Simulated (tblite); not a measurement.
## Run report: C$_{6}$H$_{6}$F$_{2}$O (charge +1), geometry relaxation (part 1 of 3)

- system: C$_{6}$H$_{6}$F$_{2}$O, charge +1, multiplicity 2
- method: GFN2-xTB geometry optimisation, gas phase (tblite 0.8.0)

It belongs to a series of runs on one base structure; here: electron removed.

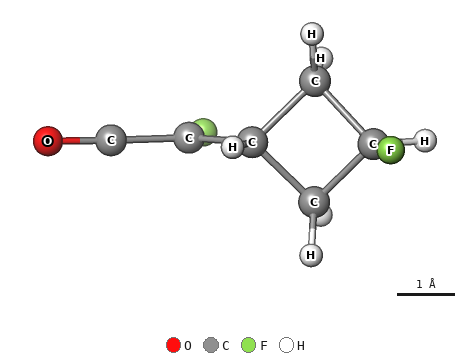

**Figure 1.** The input geometry (ball-and-stick view, seen at a tilt). Bond lengths as drawn: C–C 1.43 to 1.55 Å, C–F 1.35 Å, C–H 1.09 to 1.11 Å and C–O 1.16 Å.

The input
```
{"job": {"kind": "relax", "xc": "GFN2-xTB", "basis": "xTB"}, "charge": 1, "multiplicity": 2}
O     -3.839100    -0.681700    -0.814100
C     -2.852500    -0.222100    -0.400700
C     -1.624200     0.303500     0.113400
F     -1.698800     1.389000     0.920100
C     -0.319500    -0.270900    -0.224600
C      0.741700     0.743600    -0.720500
C      1.789800    -0.081500     0.065300
F      2.398500    -1.063300    -0.634700
C      0.624000    -0.551400     0.969500
H     -0.404200    -1.137400    -0.898300
H      0.898300     0.778300    -1.801500
H      0.626200     1.765100    -0.341200
H      2.523300     0.530300     0.605400
H      0.671100    -1.591900     1.291200
H      0.460900     0.098600     1.848900
```

The first line tells a small driver script what to run in tblite; the rest is the geometry in Å.

Hardware: 1 CPU thread, shared host.

Command:
```bash
OMP_NUM_THREADS=1 python <driver script> task.json out
```

Output
```
step      E/eV     max force
  0    -785.06824    3.513
  1    -785.27628    4.472
  2    -785.24176    5.578
  3    -785.40377    0.522
  4    -785.42046    0.398
  5    -785.44569    0.346
  6    -785.45316    0.212
  7    -785.46271    0.172
  8    -785.46708    0.129
  9    -785.46968    0.110
 10    -785.47112    0.105
 11    -785.47246    0.088
 12    -785.47351    0.084
 13    -785.47449    0.075
 14    -785.47564    0.090
 15    -785.47730    0.110
 16    -785.47937    0.117
 17    -785.48124    0.105
 18    -785.48257    0.096
 19    -785.48369    0.106
 20    -785.48499    0.110
 21    -785.48679    0.104
 22    -785.48903    0.120
 23    -785.49126    0.110
 24    -785.49290    0.072
 25    -785.49379    0.062
 26    -785.49434    0.054
 27    -785.49485    0.053
 28    -785.49540    0.076
 29    -785.49598    0.077
 30    -785.49662    0.063
 31    -785.49737    0.064
 32    -785.49825    0.071
 33    -785.49917    0.097
 34    -785.50020    0.111
 35    -785.50140    0.088
 36    -785.50257    0.068
 37    -785.50346    0.059
 38    -785.50422    0.072
 39    -785.50498    0.082
 40    -785.50559    0.070
 41    -785.50614    0.061
 42    -785.50672    0.066
 43    -785.50726    0.043
 44    -785.50766    0.041
 45    -785.50786    0.026
 46    -785.50795    0.023
 47    -785.50801    0.016
 48    -785.50804    0.014
 49    -785.50806    0.011
 50    -785.50807    0.007
```

Trajectory as extended XYZ (Å, eV, eV/Å), 51 frames, from step=0 to step=50
```
15
Properties=species:S:1:pos:R:3:forces:R:3 step=0 energy=-785.06824
O    -3.8391   -0.6817   -0.8141    3.0460   1.2990   1.1730
C    -2.8525   -0.2221   -0.4007   -0.3270   0.0730   0.1320
C    -1.6242    0.3035    0.1134   -2.8280  -0.4360  -0.6460
F    -1.6988    1.3890    0.9201    0.0930  -1.2030  -0.8770
C    -0.3195   -0.2709   -0.2246   -1.3300   0.1910   0.0730
C     0.7417    0.7436   -0.7205    0.6900  -0.4240  -0.1100
C     1.7898   -0.0815    0.0653    0.3470   1.1460   0.9740
F     2.3985   -1.0633   -0.6347   -0.3150   0.2540   0.1320
C     0.6240   -0.5514    0.9695    0.3760  -0.0260  -0.1750
H    -0.4042   -1.1374   -0.8983   -0.0390   0.2730   0.2220
H     0.8983    0.7783   -1.8015   -0.1250  -0.2060   0.0540
H     0.6262    1.7651   -0.3412   -0.0160  -0.3890   0.0870
H     2.5233    0.5303    0.6054    0.3530  -0.2950  -0.2710
H     0.6711   -1.5919    1.2912   -0.0360  -0.0490  -0.1700
H     0.4609    0.0986    1.8489    0.1120  -0.2070  -0.5990
15
Properties=species:S:1:pos:R:3:forces:R:3 step=1 energy=-785.27628
O    -3.7956   -0.6631   -0.7974   -2.0840  -1.1060  -0.9980
C    -2.8572   -0.2211   -0.3988    3.5860   1.9710   1.8040
C    -1.6646    0.2972    0.1042   -0.9610  -0.4270  -0.4700
F    -1.6975    1.3718    0.9076   -0.1160  -0.6610  -0.4880
C    -0.3385   -0.2682   -0.2235   -0.9090   0.2090   0.0780
C     0.7516    0.7375   -0.7221    0.1550  -0.2260   0.2160
C     1.7948   -0.0651    0.0793    0.0120   0.3310   0.3170
F     2.3940   -1.0597   -0.6328   -0.3250   0.3960   0.2630
C     0.6294   -0.5518    0.9670    0.0370   0.1010  -0.2800
H    -0.4048   -1.1335   -0.8952   -0.0920   0.1920   0.1620
H     0.8965    0.7753   -1.8008   -0.0450  -0.2560  -0.0240
H     0.6260    1.7595   -0.3400   -0.0060  -0.4160   0.0450
H     2.5284    0.5261    0.6015    0.6710   0.0440   0.0290
H     0.6706   -1.5926    1.2888    0.0090  -0.0390  -0.2150
H     0.4625    0.0956    1.8403    0.0690  -0.1120  -0.4380
15
Properties=species:S:1:pos:R:3:forces:R:3 step=2 energy=-785.24176
O    -3.7834   -0.6609   -0.7953    1.7020   0.7110   0.6400
C    -2.8136   -0.1938   -0.3730   -4.8470  -2.0110  -1.8920
C    -1.7146    0.2858    0.0894    3.8690   1.2000   1.1940
F    -1.6978    1.3471    0.8895   -0.1410   0.0970   0.0840
C    -0.3681   -0.2629   -0.2215    0.0610   0.0160  -0.0190
C     0.7627    0.7289   -0.7206   -0.5480   0.0140   0.4310
C     1.7995   -0.0456    0.0963   -0.2300  -0.5280  -0.3890
F     2.3856   -1.0511   -0.6276   -0.2610   0.4610   0.3470
C     0.6348   -0.5508    0.9610   -0.4550   0.1910  -0.3380
H    -0.4065   -1.1273   -0.8901   -0.1810   0.0820   0.0690
H     0.8942    0.7692   -1.8004    0.0430  -0.3290  -0.0270
H     0.6257    1.7489   -0.3383   -0.0080  -0.3300   0.0410
H     2.5420    0.5228    0.5983    0.9290   0.3700   0.3280
H     0.6703   -1.5937    1.2837    0.0670  -0.0010  -0.2960
H     0.4649    0.0914    1.8266   -0.0010   0.0530  -0.1730
15
Properties=species:S:1:pos:R:3:forces:R:3 step=3 energy=-785.40377
O    -3.7923   -0.6649   -0.7990    0.3430   0.0830   0.0710
C    -2.8386   -0.2050   -0.3839   -0.1390   0.0860   0.0870
C    -1.6752    0.2954    0.1001   -0.0350  -0.2020  -0.2010
F    -1.6993    1.3542    0.8947   -0.0810   0.0430   0.0450
C    -0.3608   -0.2637   -0.2220   -0.0080   0.0040  -0.0370
C     0.7555    0.7313   -0.7172   -0.1440  -0.1200   0.0680
C     1.7961   -0.0552    0.0885    0.0720   0.1790   0.1880
F     2.3855   -1.0494   -0.6260   -0.1890   0.2410   0.1680
C     0.6299   -0.5494    0.9597   -0.1440   0.0060  -0.1820
H    -0.4075   -1.1283   -0.8908   -0.1720   0.1070   0.0830
H     0.8952    0.7682   -1.8009   -0.0220  -0.2870   0.1030
H     0.6258    1.7488   -0.3385   -0.0280  -0.2400   0.0830
H     2.5462    0.5268    0.6019    0.5180   0.0490   0.0420
H     0.6709   -1.5935    1.2827    0.0200   0.0440  -0.2760
H     0.4643    0.0928    1.8286    0.0100   0.0070  -0.2430
15
Properties=species:S:1:pos:R:3:forces:R:3 step=4 energy=-785.42046
O    -3.7868   -0.6638   -0.7980   -0.0780  -0.0930  -0.0910
C    -2.8395   -0.2024   -0.3814    0.1290   0.1520   0.1520
C    -1.6759    0.2926    0.0971    0.0180  -0.0160  -0.0460
F    -1.7007    1.3528    0.8939   -0.0660   0.0240   0.0290
C    -0.3634   -0.2632   -0.2224    0.0700  -0.0190  -0.0560
C     0.7537    0.7289   -0.7155   -0.1020  -0.0900   0.0320
C     1.7972   -0.0518    0.0921    0.0750   0.2010   0.1910
F     2.3818   -1.0447   -0.6228   -0.1170   0.1500   0.1070
C     0.6278   -0.5490    0.9562   -0.0840   0.0080  -0.1060
H    -0.4102   -1.1261   -0.8891   -0.1700   0.0420   0.0290
H     0.8947    0.7632   -1.7994   -0.0150  -0.2790   0.1100
H     0.6253    1.7441   -0.3371   -0.0530  -0.1610   0.0930
H     2.5557    0.5277    0.6026    0.3970   0.0170   0.0140
H     0.6712   -1.5930    1.2780    0.0180   0.0320  -0.2700
H     0.4646    0.0926    1.8238   -0.0230   0.0320  -0.1870
15
Properties=species:S:1:pos:R:3:forces:R:3 step=5 energy=-785.44569
O    -3.7786   -0.6641   -0.7987   -0.2880  -0.1360  -0.1360
C    -2.8403   -0.1950   -0.3740    0.1130  -0.0120   0.0160
C    -1.6751    0.2905    0.0931    0.0270   0.1870   0.1320
F    -1.7048    1.3493    0.8920   -0.0030   0.1150   0.0960
C    -0.3669   -0.2627   -0.2246    0.1320  -0.0150  -0.0410
C     0.7487    0.7220   -0.7118    0.0530   0.0250   0.0250
C     1.8014   -0.0389    0.1045    0.0420   0.0950   0.0620
F     2.3722   -1.0326   -0.6143    0.0440  -0.0150   0.0010
C     0.6225   -0.5478    0.9475    0.1040   0.0390   0.0560
H    -0.4201   -1.1216   -0.8857   -0.1580  -0.1260  -0.1120
H     0.8935    0.7463   -1.7938    0.0220  -0.2350   0.0640
H     0.6228    1.7314   -0.3319   -0.1180   0.0280   0.0870
H     2.5836    0.5293    0.6040    0.1210  -0.0130  -0.0150
H     0.6723   -1.5914    1.2619    0.0250  -0.0270  -0.2240
H     0.4643    0.0932    1.8099   -0.1150   0.0900  -0.0130
15
Properties=species:S:1:pos:R:3:forces:R:3 step=6 energy=-785.45316
O    -3.7781   -0.6654   -0.8001   -0.1760  -0.0700  -0.0750
C    -2.8410   -0.1937   -0.3722    0.0580  -0.0710  -0.0360
C    -1.6745    0.2921    0.0934   -0.0170   0.1710   0.1250
F    -1.7063    1.3506    0.8934    0.0180   0.1010   0.0830
C    -0.3657   -0.2627   -0.2260    0.0300  -0.0160  -0.0270
C     0.7477    0.7201   -0.7100    0.1000   0.0580   0.0290
C     1.8035   -0.0333    0.1095    0.0690   0.0340   0.0090
F     2.3696   -1.0285   -0.6112    0.0810  -0.0440  -0.0170
C     0.6223   -0.5468    0.9453    0.1390   0.0470   0.0810
H    -0.4260   -1.1221   -0.8863   -0.1360  -0.1180  -0.1090
H     0.8935    0.7367   -1.7908    0.0430  -0.1950   0.0330
H     0.6200    1.7275   -0.3288   -0.1300   0.0780   0.0650
H     2.5952    0.5298    0.6043    0.0210  -0.0190  -0.0240
H     0.6731   -1.5913    1.2527    0.0360  -0.0460  -0.1830
H     0.4623    0.0949    1.8051   -0.1360   0.0910   0.0460
15
Properties=species:S:1:pos:R:3:forces:R:3 step=7 energy=-785.46271
O    -3.7791   -0.6675   -0.8028    0.0330   0.0310   0.0220
C    -2.8418   -0.1943   -0.3711    0.0070  -0.0860  -0.0570
C    -1.6746    0.2970    0.0956   -0.0660   0.0560   0.0480
F    -1.7078    1.3550    0.8974    0.0320   0.0490   0.0400
C    -0.3644   -0.2632   -0.2284   -0.1160  -0.0060   0.0120
C     0.7486    0.7191   -0.7068    0.1050   0.0590   0.0340
C     1.8082   -0.0255    0.1161    0.0760  -0.0580  -0.0590
F     2.3679   -1.0238   -0.6073    0.1120  -0.0570  -0.0280
C     0.6250   -0.5443    0.9440    0.1060   0.0460   0.0560
H    -0.4373   -1.1250   -0.8893   -0.0900  -0.0310  -0.0440
H     0.8946    0.7192   -1.7862    0.0750  -0.1120  -0.0020
H     0.6132    1.7240   -0.3232   -0.1190   0.1070   0.0090
H     2.6114    0.5301    0.6043   -0.0770  -0.0070  -0.0210
H     0.6752   -1.5922    1.2361    0.0560  -0.0460  -0.1050
H     0.4564    0.0993    1.7997   -0.1330   0.0530   0.0950
15
Properties=species:S:1:pos:R:3:forces:R:3 step=8 energy=-785.46708
O    -3.7798   -0.6683   -0.8039    0.1070   0.0540   0.0480
C    -2.8416   -0.1960   -0.3716    0.0010  -0.0410  -0.0280
C    -1.6758    0.3003    0.0976   -0.0500  -0.0170   0.0010
F    -1.7079    1.3585    0.9004    0.0230   0.0040   0.0030
C    -0.3653   -0.2636   -0.2294   -0.1190   0.0110   0.0360
C     0.7508    0.7198   -0.7046    0.0460   0.0270   0.0250
C     1.8118   -0.0231    0.1180    0.0460  -0.0750  -0.0630
F     2.3694   -1.0228   -0.6061    0.1050  -0.0450  -0.0230
C     0.6283   -0.5423    0.9446    0.0270   0.0290   0.0150
H    -0.4444   -1.1271   -0.8917   -0.0620   0.0440   0.0160
H     0.8966    0.7088   -1.7840    0.0830  -0.0580  -0.0010
H     0.6077    1.7246   -0.3203   -0.0870   0.0750  -0.0340
H     2.6175    0.5302    0.6039   -0.0840   0.0080  -0.0100
H     0.6772   -1.5935    1.2262    0.0640  -0.0170  -0.0600
H     0.4510    0.1025    1.7991   -0.1000   0.0010   0.0750
15
Properties=species:S:1:pos:R:3:forces:R:3 step=9 energy=-785.46968
O    -3.7795   -0.6683   -0.8042    0.0930   0.0320   0.0320
C    -2.8406   -0.1976   -0.3722    0.0100   0.0160   0.0120
C    -1.6772    0.3023    0.0991   -0.0070  -0.0410  -0.0130
F    -1.7074    1.3609    0.9024    0.0070  -0.0210  -0.0170
C    -0.3674   -0.2636   -0.2291   -0.0500   0.0250   0.0410
C     0.7530    0.7209   -0.7030   -0.0200  -0.0110   0.0070
C     1.8145   -0.0233    0.1176    0.0020  -0.0510  -0.0360
F     2.3727   -1.0235   -0.6062    0.0770  -0.0190  -0.0090
C     0.6308   -0.5406    0.9455   -0.0410   0.0050  -0.0190
H    -0.4497   -1.1277   -0.8930   -0.0450   0.0860   0.0520
H     0.8995    0.7018   -1.7827    0.0740  -0.0230   0.0140
H     0.6027    1.7267   -0.3194   -0.0460   0.0200  -0.0650
H     2.6188    0.5304    0.6034   -0.0590   0.0180   0.0000
H     0.6797   -1.5945    1.2195    0.0610   0.0130  -0.0310
H     0.4458    0.1043    1.8005   -0.0560  -0.0480   0.0320
15
Properties=species:S:1:pos:R:3:forces:R:3 step=10 energy=-785.47112
O    -3.7784   -0.6680   -0.8040    0.0450   0.0020   0.0060
C    -2.8396   -0.1981   -0.3723    0.0160   0.0430   0.0320
C    -1.6779    0.3028    0.0999    0.0230  -0.0250   0.0000
F    -1.7070    1.3616    0.9031   -0.0040  -0.0180  -0.0140
C    -0.3692   -0.2631   -0.2282    0.0130   0.0260   0.0290
C     0.7538    0.7213   -0.7022   -0.0460  -0.0290  -0.0100
C     1.8158   -0.0245    0.1165   -0.0270  -0.0160  -0.0060
F     2.3760   -1.0245   -0.6065    0.0460   0.0050   0.0070
C     0.6313   -0.5396    0.9457   -0.0580  -0.0130  -0.0300
H    -0.4530   -1.1265   -0.8927   -0.0370   0.0820   0.0540
H     0.9023    0.6981   -1.7819    0.0590  -0.0090   0.0200
H     0.5994    1.7283   -0.3203   -0.0180  -0.0170  -0.0760
H     2.6178    0.5307    0.6032   -0.0390   0.0200   0.0050
H     0.6821   -1.5948    1.2157    0.0510   0.0220  -0.0170
H     0.4422    0.1042    1.8021   -0.0250  -0.0720   0.0000
15
Properties=species:S:1:pos:R:3:forces:R:3 step=11 energy=-785.47246
O    -3.7764   -0.6677   -0.8037   -0.0070  -0.0230  -0.0170
C    -2.8383   -0.1976   -0.3717    0.0130   0.0470   0.0350
C    -1.6780    0.3029    0.1008    0.0370   0.0100   0.0230
F    -1.7067    1.3619    0.9033   -0.0100   0.0020   0.0030
C    -0.3707   -0.2621   -0.2269    0.0560   0.0200   0.0080
C     0.7537    0.7210   -0.7017   -0.0420  -0.0350  -0.0270
C     1.8164   -0.0258    0.1156   -0.0440   0.0230   0.0240
F     2.3799   -1.0251   -0.6066    0.0090   0.0330   0.0260
C     0.6308   -0.5391    0.9454   -0.0410  -0.0280  -0.0260
H    -0.4570   -1.1238   -0.8914   -0.0290   0.0470   0.0320
H     0.9062    0.6944   -1.7807    0.0380  -0.0020   0.0130
H     0.5960    1.7294   -0.3228    0.0080  -0.0410  -0.0770
H     2.6161    0.5315    0.6030   -0.0250   0.0190   0.0090
H     0.6854   -1.5947    1.2119    0.0340   0.0120  -0.0050
H     0.4383    0.1027    1.8034    0.0020  -0.0830  -0.0190
15
Properties=species:S:1:pos:R:3:forces:R:3 step=12 energy=-785.47351
O    -3.7744   -0.6676   -0.8036   -0.0280  -0.0290  -0.0220
C    -2.8374   -0.1965   -0.3706    0.0030   0.0320   0.0230
C    -1.6775    0.3032    0.1019    0.0260   0.0380   0.0370
F    -1.7066    1.3622    0.9036   -0.0090   0.0270   0.0240
C    -0.3712   -0.2609   -0.2256    0.0520   0.0090  -0.0120
C     0.7529    0.7201   -0.7017   -0.0150  -0.0270  -0.0360
C     1.8162   -0.0262    0.1155   -0.0420   0.0460   0.0370
F     2.3831   -1.0248   -0.6061   -0.0170   0.0500   0.0380
C     0.6296   -0.5391    0.9445   -0.0050  -0.0360  -0.0110
H    -0.4609   -1.1206   -0.8897   -0.0220   0.0000   0.0000
H     0.9101    0.6911   -1.7794    0.0210  -0.0010  -0.0090
H     0.5932    1.7293   -0.3261    0.0220  -0.0400  -0.0700
H     2.6147    0.5325    0.6031   -0.0200   0.0200   0.0140
H     0.6887   -1.5944    1.2084    0.0180  -0.0130   0.0050
H     0.4351    0.0998    1.8040    0.0160  -0.0760  -0.0180
15
Properties=species:S:1:pos:R:3:forces:R:3 step=13 energy=-785.47449
O    -3.7723   -0.6679   -0.8037   -0.0200  -0.0190  -0.0140
C    -2.8368   -0.1949   -0.3692   -0.0080   0.0090   0.0060
C    -1.6768    0.3041    0.1035    0.0000   0.0530   0.0390
F    -1.7068    1.3630    0.9044   -0.0040   0.0470   0.0410
C    -0.3710   -0.2597   -0.2248    0.0140  -0.0060  -0.0260
C     0.7520    0.7187   -0.7023    0.0160  -0.0110  -0.0380
C     1.8155   -0.0256    0.1162   -0.0250   0.0500   0.0350
F     2.3856   -1.0233   -0.6046   -0.0300   0.0540   0.0420
C     0.6285   -0.5398    0.9433    0.0280  -0.0380   0.0050
H    -0.4652   -1.1177   -0.8882   -0.0140  -0.0420  -0.0300
H     0.9141    0.6877   -1.7785    0.0080  -0.0040  -0.0370
H     0.5910    1.7285   -0.3305    0.0280  -0.0190  -0.0570
H     2.6133    0.5338    0.6034   -0.0200   0.0280   0.0230
H     0.6922   -1.5946    1.2050    0.0040  -0.0440   0.0110
H     0.4323    0.0958    1.8041    0.0210  -0.0590   0.0000
15
Properties=species:S:1:pos:R:3:forces:R:3 step=14 energy=-785.47564
O    -3.7700   -0.6684   -0.8039    0.0070   0.0010   0.0030
C    -2.8363   -0.1929   -0.3675   -0.0190  -0.0120  -0.0090
C    -1.6762    0.3060    0.1060   -0.0270   0.0540   0.0290
F    -1.7071    1.3649    0.9062    0.0050   0.0540   0.0490
C    -0.3708   -0.2584   -0.2243   -0.0370  -0.0220  -0.0330
C     0.7512    0.7169   -0.7037    0.0400   0.0070  -0.0350
C     1.8143   -0.0239    0.1177    0.0000   0.0410   0.0250
F     2.3879   -1.0205   -0.6021   -0.0280   0.0450   0.0360
C     0.6278   -0.5414    0.9420    0.0470  -0.0340   0.0170
H    -0.4705   -1.1152   -0.8870   -0.0060  -0.0730  -0.0530
H     0.9190    0.6834   -1.7782   -0.0040  -0.0110  -0.0650
H     0.5890    1.7271   -0.3367    0.0290   0.0140  -0.0400
H     2.6115    0.5360    0.6044   -0.0180   0.0420   0.0360
H     0.6963   -1.5957    1.2011   -0.0080  -0.0710   0.0120
H     0.4295    0.0900    1.8043    0.0210  -0.0360   0.0270
15
Properties=species:S:1:pos:R:3:forces:R:3 step=15 energy=-785.47730
O    -3.7666   -0.6692   -0.8043    0.0440   0.0250   0.0240
C    -2.8357   -0.1900   -0.3650   -0.0250  -0.0260  -0.0160
C    -1.6758    0.3098    0.1101   -0.0490   0.0420   0.0060
F    -1.7074    1.3687    0.9098    0.0170   0.0460   0.0450
C    -0.3712   -0.2570   -0.2242   -0.0880  -0.0390  -0.0310
C     0.7508    0.7144   -0.7065    0.0480   0.0250  -0.0260
C     1.8124   -0.0207    0.1203    0.0300   0.0210   0.0070
F     2.3909   -1.0156   -0.5977   -0.0110   0.0220   0.0210
C     0.6274   -0.5444    0.9405    0.0420  -0.0250   0.0240
H    -0.4784   -1.1128   -0.8863    0.0020  -0.0890  -0.0640
H     0.9261    0.6771   -1.7791   -0.0200  -0.0230  -0.0860
H     0.5865    1.7255   -0.3468    0.0270   0.0550  -0.0200
H     2.6082    0.5403    0.6066   -0.0140   0.0630   0.0550
H     0.7023   -1.5987    1.1957   -0.0230  -0.0880   0.0050
H     0.4258    0.0806    1.8052    0.0200  -0.0080   0.0570
15
Properties=species:S:1:pos:R:3:forces:R:3 step=16 energy=-785.47937
O    -3.7620   -0.6701   -0.8046    0.0700   0.0420   0.0390
C    -2.8347   -0.1864   -0.3618   -0.0220  -0.0210  -0.0090
C    -1.6760    0.3158    0.1159   -0.0480   0.0160  -0.0250
F    -1.7074    1.3747    0.9154    0.0310   0.0170   0.0260
C    -0.3729   -0.2559   -0.2246   -0.1060  -0.0470  -0.0190
C     0.7508    0.7114   -0.7110    0.0310   0.0330  -0.0130
C     1.8102   -0.0163    0.1237    0.0500  -0.0040  -0.0120
F     2.3950   -1.0088   -0.5916    0.0200  -0.0050   0.0010
C     0.6275   -0.5490    0.9389    0.0110  -0.0110   0.0210
H    -0.4887   -1.1112   -0.8865    0.0080  -0.0780  -0.0560
H     0.9352    0.6685   -1.7821   -0.0420  -0.0380  -0.0810
H     0.5840    1.7247   -0.3609    0.0250   0.0840  -0.0030
H     2.6031    0.5473    0.6107   -0.0090   0.0800   0.0700
H     0.7098   -1.6044    1.1888   -0.0390  -0.0790  -0.0130
H     0.4214    0.0676    1.8077    0.0200   0.0120   0.0730
```

Time and hardware: the GFN2-xTB geometry optimisation behind this (15 atoms in its input) took 0.24 s of wall time on one thread of Arm Neoverse V2, with a peak memory of 0.18 GiB. The machine was shared, so the time is rough.
